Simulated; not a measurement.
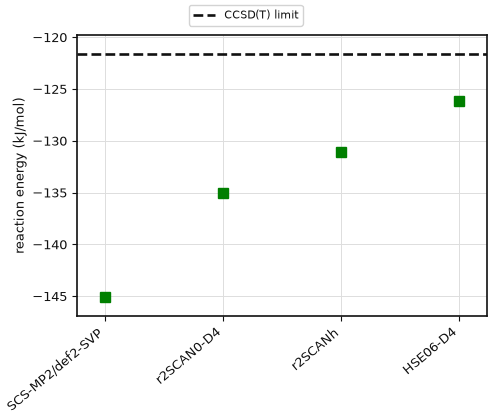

Electronic reaction energy of CH₃NaS (C[S][Na]) + SiHICl₂ (Cl[SiH](Cl)I) → NaI ([Na][I]) + CH₄Cl₂SSi (CS[SiH](Cl)Cl) (SMILES in brackets) at several levels (functionals in def2-TZVPP unless a basis is named), isolated molecules at PBE0-D4 triple-zeta geometries, minima by their frequencies, no zero-point or thermal terms. The line is frozen-core CCSD(T) at the basis limit (MP2 extrapolated from triple and quadruple zeta, plus CCSD(T) less MP2 in a smaller set). No dispersion term is added to r2SCANh. The distance of SCS-MP2/def2-SVP to the limit includes basis error. Core potentials past Kr. The limit lies 4.5 kJ/mol from CCSD(T)/def2-TZVPP, so the line itself is uncertain by a part of that.

Q: Which level comes closest to the line (CCSD(T) limit), and which misses most?

A: Closest HSE06-D4 (−126.2 kJ/mol), against −121.7 kJ/mol; farthest SCS-MP2/def2-SVP (−145.1 kJ/mol).

Q: What range do the values span, the line included?

A: From −145.1 kJ/mol (SCS-MP2/def2-SVP) to −121.7 kJ/mol (CCSD(T) limit).

Known limits of this run: outer-core shells are correlated without core-valence functions, which makes the correlated values less sure; spin-orbit coupling is left out, and with I it can shift these values; one conformer of each flexible molecule.
